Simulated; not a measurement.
## Electronic structure of C3H5CuN2O (Cu(IH)(OH)) in real space

```xyz
12

Cu    0.0088   -0.1420   -2.1433
C    -0.0355   -0.0364   -0.3098
N    -1.0516   -0.3736    0.5422
C    -0.7366   -0.1586    1.8717
C     0.5349    0.3330    1.8820
N     0.9292    0.3972    0.5575
H    -1.9343   -0.7378    0.2041
H    -1.4247   -0.3692    2.6862
H     1.1742    0.6361    2.7069
H     1.8310    0.7247    0.2331
O    -0.0589   -0.2858   -3.9107
H     0.7635    0.0124   -4.3200
```

Geometry: r2SCAN-D4/def2-SVP.

Method: RKS PBE0-D4/def2-TZVP.

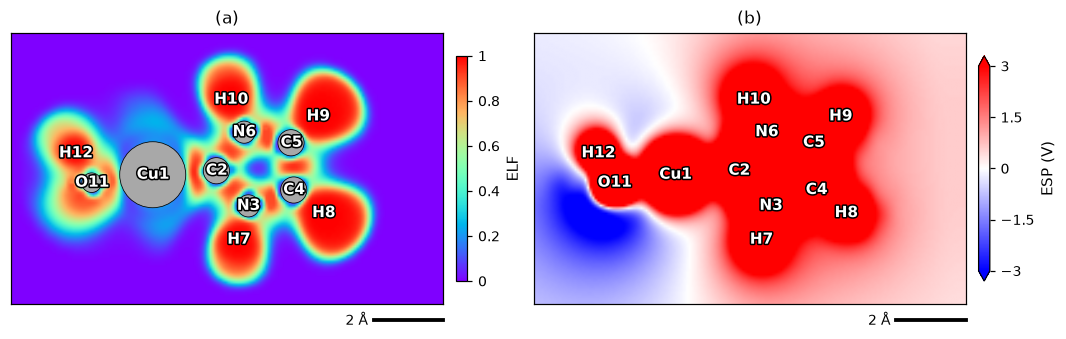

Figure 1. (a) electron localisation function; (b) molecular electrostatic potential on the molecular plane. Grey discs cover the atomic cores in the ELF map.

Q: What do the fields say about this system?

A: The section cuts through Cu, C, N, H and O sites. C–C (1.36 Å): the ELF peaks at about 0.95 between the atoms, as expected for a covalent bond. C–N (1.37 Å): the ELF peaks at about 0.90 between the atoms; a covalent bond. Cu–O (1.77 Å): the ELF peaks at about 0.85 in the valence shell of O, 0.6 Å from its nucleus, and is about 0.20 at the midpoint. C–Cu (1.84 Å): the ELF peaks at about 0.95 in the valence shell of C, 0.6 Å from its nucleus, and is about 0.30 at the midpoint. O–H (0.97 Å): the ELF climbs to about 1 towards the hydrogen, as it does in any bond to H: a covalent bond by its length. In this plane, outside the dense part of the molecule, the potential is most negative (−4.1 V) near O11.

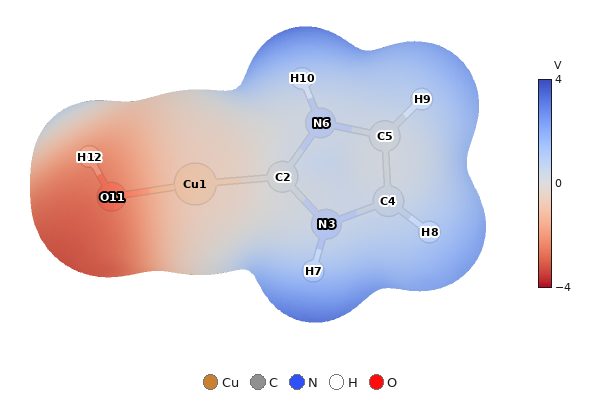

Figure 2. The electrostatic potential painted on the density surface at 0.002 e/bohr³, seen at a tilt; the colour scale runs from red (negative) to blue (positive).

Q: Describe the electrostatic potential map.

A: The most negative region (about −3.1 V) lies over O11, the most positive (about +3.0 V) over H7 and H10. O11 is a likely acceptor of a hydrogen bond.

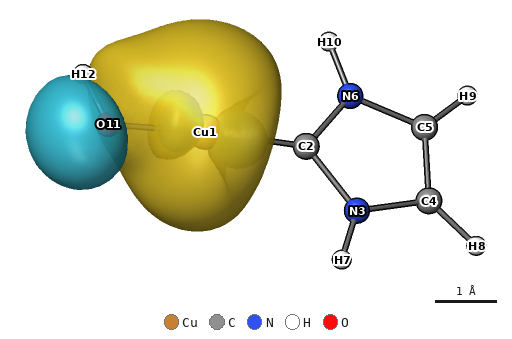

Figure 3. The HOMO−1 at ±0.08 Å⁻³ᐟ² (yellow and cyan are the two phases), seen at a tilt.

Q: Where does this orbital lie, and at what energy?

A: Its weight (Hirshfeld) is mainly on Cu1 (about 70 %) and O11 (about 25 %). Its energy is −5.75 eV.

The PBE0-D4/def2-TZVP single point behind this (12 atoms in its input) took 4.5 s (wall time) on 4 threads of Intel Xeon Platinum 8223CL. Launch command: `dft run in.yaml --threads 4 --pin off --events-out ev --progress --plain --max-ram 8704MiB`. The host was shared with other jobs. The program was a development build.
